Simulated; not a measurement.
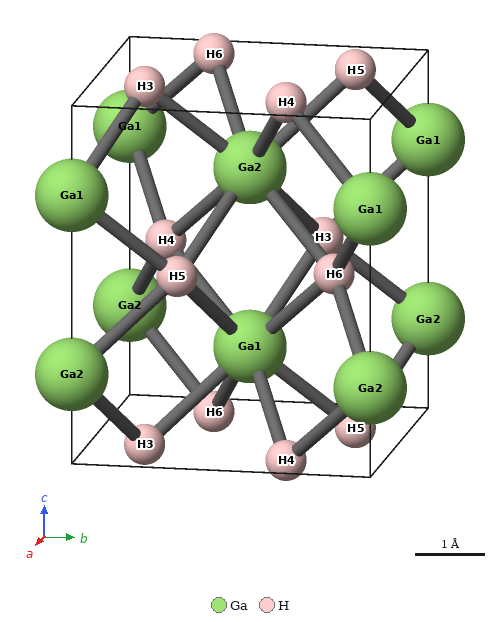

Fig. 1: The structure (ball-and-stick view of the cell 2 times as large as that of the calculation, set on its symmetry axes, seen slightly off an axis; atoms are numbered from 1 in the order of the input).

# Single-point calculation of GaH2

System: GaH2 (6 atoms in the cell).
Method: DFT, PBE, plane waves, PAW, no spin polarisation.

The structure was made by swapping elements on the sites of another compound; it need not be a known phase. Figures and captions count atoms from 1; the log counts them from 0 in places.

### Output
```
Engine: dft, aarch64-unknown-linux-gnu
Pseudopotentials: kind: paw
Pseudopotential: Ga, paw, valence charge 13, recommended cutoff 420 eV (normal), Ga.paw
Pseudopotential: H, paw, valence charge 1, recommended cutoff 420 eV (normal), H.paw
Functional definition: PBE
  parameter kappa = 0.804
  parameter beta = 0.06672455060314922
  exchange = pbe_x(kappa = kappa, mu = beta*pi^2/3)
  correlation = pbe_c(beta = beta)
Crystal: 6 atoms, lattice volume = 53.133 Å³
Basis set: ecut = 420 eV, 1057 PW (Γ), exchange–correlation on 60×60×60 points (8 copies of the dense FFT grid, shifted against one another)
Bands: 21, of which v1, the nominal top of the filled ones, is band 15 counted from 1 (14 counted from 0)
Symmetry: 16 space group operations
Space group: I4/mcm (ITA 140), of the structure as read, at distance tolerance 3.8e-5 Å
k-points: 163 of 1728
Non-local potential: Ga, projectors of the file, l = 0: 2, l = 1: 2, l = 2: 3, l = 3: 1
Non-local potential: H, projectors of the file, l = 0: 2, l = 1: 1
PAW form: soft (Blöchl's): semilocal exchange-correlation on the pseudo side does not see the compensation charge
PAW one-centre angular grid: Ga, 590 points (default); XC on 64 Gauss nodes
PAW one-centre angular grid: H, 110 points (default); XC on 64 Gauss nodes
Initial density: superposition of atomic densities (neutral atoms: chi_scale 0, normalization atom), corrected by the library's trained network
Initial wavefunctions: pseudopotential atomic-orbital guess
Functional: x = pbe(κ = 0.804, μ = 0.2195149727645171), c = pbe(β = 0.06672455060314922)
SCF iter   1: F=—  HF=-7626.251014 eV  |F-HF|=—  |Δ(HF+E_count)|=         —  Δρ=4.80e-3  dr2=1.04e-2  ethr=1.77e-3  ⟨swp⟩=6.2  Hψ=13930  notcnv=0
preconditioner: auto → Kerker (q_TF=auto, 2.480 Å⁻¹)  [metal: Δε(μ)=0.012 eV  Ē_g=16.535 eV  σ=0.100 eV  W_gap=0.07  n_scr=14 (ndim 8)  ℏωp=27.9 eV  f_vac=0.000  D(μ)=0.85/eV (n_scr^D=0)]
SCF iter   2: F=—  HF=-7626.249830 eV  |F-HF|=—  |Δ(HF+E_count)|=   1.18e-3  Δρ=2.66e-3  dr2=3.49e-3  ethr=3.46e-5  ⟨swp⟩=2.1  Hψ=5964  notcnv=0  defer=5
iter 3 solved again at ethr=2.10e-7 eV; its pass at ethr=1.16e-5 eV (dr2=6.30e-5 eV) is discarded
SCF iter   3: F=—  HF=-7626.249574 eV  |F-HF|=—  |Δ(HF+E_count)|=   2.56e-4  Δρ=5.28e-4  dr2=8.15e-5  ethr=2.10e-7  ⟨swp⟩=4.0  Hψ=15622  notcnv=0  defer=1
eigensolver tolerance schedule calibrated: the retry pair's looser diagonalisation under-reported the residual by θ = 0.23 (0.13/decade); ethr = c·dr2/N_el runs at the constant in force after the calibration composes with the one it found (an armed cap, an earlier calibration), c = 5.9e-2
SCF iter   4: F=—  HF=-7626.249461 eV  |F-HF|=—  |Δ(HF+E_count)|=   1.13e-4  Δρ=3.18e-4  dr2=3.29e-5  ethr=1.61e-7  ⟨swp⟩=4.0  Hψ=9700  notcnv=0
SCF iter   5: F=—  HF=-7626.249478 eV  |F-HF|=—  |Δ(HF+E_count)|=   1.70e-5  Δρ=6.26e-5  dr2=2.12e-6  ethr=6.51e-8  ⟨swp⟩=3.0  Hψ=6764  notcnv=0
SCF iter   6: F=—  HF=-7626.249477 eV  |F-HF|=—  |Δ(HF+E_count)|=   6.69e-7  Δρ=2.52e-5  dr2=3.95e-7  ethr=4.21e-9  ⟨swp⟩=3.3  Hψ=8384  notcnv=0
SCF iter   7: F=-7626.249477 eV  HF=-7626.249477 eV  |F-HF|=7.65e-8  |Δ(HF+E_count)|=   1.43e-7  Δρ=1.10e-5  dr2=4.80e-8  ethr=7.82e-10  ⟨swp⟩=4.0  Hψ=9997  notcnv=0
SCF 1 converged in 7 iterations: F = -7626.249477 eV  dr2 = 4.80e-8
  Residual-converged pass: ⟨swp⟩=2.5  Hψ=4387  notcnv=0  max |occ|·‖R‖ = 6.6e-6 eV (tolerance 6.7e-6 eV)  dr2=4.81e-8  dr2_onsite=8.17e-8  max |Δocc| = 1.8e-9
  greatest PAW one-centre occupation: 0.995 electrons in one spin orbital (limit 2), on the Ga atom at site 1 (counted from 0), in its partial waves of l = 2
```

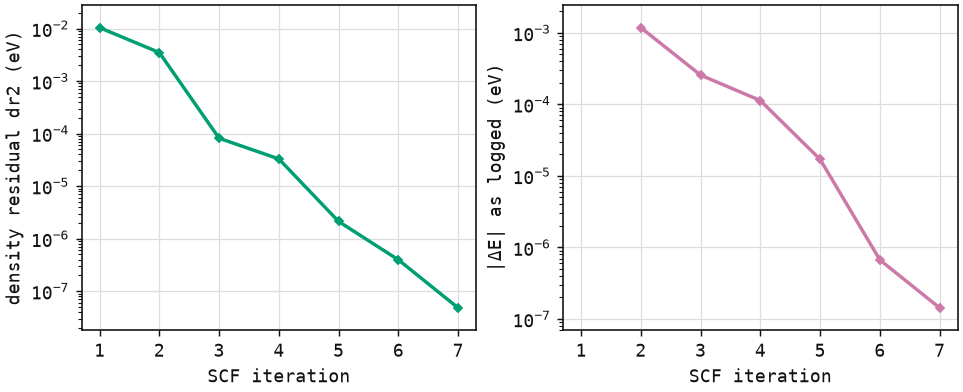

Fig. 2: Convergence of the self-consistent field: density residual dr2 and size of the energy change against the SCF iteration. The residual falls at every step.

```
SCF converged after 7 iterations
Free energy (F): -7626.249477 eV
Harris-Foulkes:  -7626.249477 eV  (|F-HF|=7.65e-8)
Internal energy: -7626.245130 eV  (E = F + TS)
E sigma→0 (E₀):  -7626.247304 eV
Entropy (-TS):   -0.004348 eV (-0.725 meV/atom)
Fermi energy:    7.033121 eV
--- Per-component energies (eV) ---
  E_band       = -134.296254
  E_kinetic    = 281.038024
  E_local      = -3985.740036  (includes V_loc(G=0)·N_el)
  E_nonlocal   = 854.250175
  E_hartree    = 1849.658992
  E_xc         = -172.672490
  E_vxc        = -160.461980  (∫ρ·V_xc dr)
  E_paw        = -3978.200646  (= ΣΔE_a)
  E_vpaw       = -822.686040  (= ΣTr[D̂ρ^β])
  E_aug_tail   = -0.004595  (compensation charges beyond the density's cutoff)
  E_ewald      = -2474.574555
  E_smearing   = -0.004348  (= −TS)
  E_closure    = -0.000000  (closes the sum)
  Σ components = -7626.249477   (vs F -7626.249477, Δ=0.00e0)
--- Forces (eV/Å), atoms counted from 1 ---
  atom   1  Ga    -0.00000000     0.00000000     0.00000000
  atom   2  Ga    -0.00000000     0.00000000     0.00000000
  atom   3  H      0.00002350     0.00002350     0.00000000
  atom   4  H     -0.00002350     0.00002350    -0.00000000
  atom   5  H     -0.00002350    -0.00002350     0.00000000
  atom   6  H      0.00002350    -0.00002350     0.00000000
  max |Σ_I F_I| component: 8.65e-18 eV/Å
--- Stress (GPa, compression-positive) ---
        0.020026      -0.000000       0.000000
       -0.000000       0.020026       0.000000
        0.000000      -0.000000      -0.031502
  P = ⅓ Tr σ = 0.0029 GPa (0.029 kbar)
--- Band table (eV; the first three rows and the last of 163) ---
  k-point 0: bands = ["-8.1298", "-8.0258", "-8.0258", "-7.9683", "-7.8271", "-7.7414", "-7.6904", "-7.6904", "-7.6705", "-7.5641", "-4.7240", "5.5334", "5.5334", "6.5930", "6.7191", "7.7130", "8.8755", "8.8755", "11.4013", "11.4013", "12.7285"]
  k-point 1: bands = ["-8.1278", "-8.0278", "-8.0163", "-7.9603", "-7.8229", "-7.7451", "-7.6932", "-7.6902", "-7.6788", "-7.5673", "-4.6229", "4.8663", "5.3707", "6.2342", "7.0225", "7.5180", "8.6672", "9.7837", "10.7648", "11.5329", "13.5313"]
  k-point 2: bands = ["-8.1226", "-8.0333", "-7.9902", "-7.9388", "-7.8115", "-7.7551", "-7.7034", "-7.7010", "-7.6895", "-7.5739", "-4.3196", "3.9749", "4.9221", "5.2216", "6.1602", "8.1926", "8.7864", "10.5492", "11.2896", "11.9286", "14.2594"]
  k-point 162: bands = ["-8.0735", "-7.8925", "-7.8894", "-7.8894", "-7.8865", "-7.7277", "-7.7277", "-7.7201", "-7.6882", "-7.6841", "-0.5957", "1.7555", "1.7555", "1.8732", "2.1116", "5.7891", "12.9597", "15.6145", "15.6145", "15.6613", "16.0786"]
```

This output came from the following input.

### The input
```yaml
crystal:
  lattice:
    - [-2.2222009808, 2.2222009808, 2.6899242492]
    - [2.2222009808, -2.2222009808, 2.6899242492]
    - [2.2222009808, 2.2222009808, -2.6899242492]
  atoms:
    - { symbol: Ga, position: [0.75, 0.75, 0.0] }
    - { symbol: Ga, position: [0.25, 0.25, 0.0] }
    - { symbol: H, position: [0.1825178259, 0.6825178259, 0.8650356518] }
    - { symbol: H, position: [0.6825178259, 0.8174821741, 0.5] }
    - { symbol: H, position: [0.8174821741, 0.3174821741, 0.1349643482] }
    - { symbol: H, position: [0.3174821741, 0.1825178259, 0.5] }
basis:
  ecutwfc: 420
  precision: f64
kpoints:
  mp_grid: { grid: [12, 12, 12] }
hamiltonian:
  xc: pbe
scf:
  occupations: { method: gaussian, width: 0.1 }
  eigensolver: { kind: davidson }
output:
  forces: true
  eigenvalues: true
  stress: true
```

Launched with:
```bash
dft run input.yaml --threads 1 --pin off --max-ram 2560MiB --backend cpu --events-out ev --progress --plain --runs-dir out
```

### Key numbers

```tsv
quantity	value
outcome	converged
space group (tolerance 0.01 Å)	I4/mcm (140)
electrons treated	30
free energy	−7626.2495 eV
Fermi energy	7.033 eV
gap on the k-point mesh	none (metallic)
pressure	0.00 GPa
largest force (length of the vector)	under 0.001 eV/Å
hardware	1 thread of Arm Neoverse V1, 112 GiB of memory available, shared host
wall time	16 s
peak memory	0.37 GiB
```

### Remarks

Settings chosen away from the usual ones: scf.eigensolver.kind set to davidson; basis.precision set to f64.
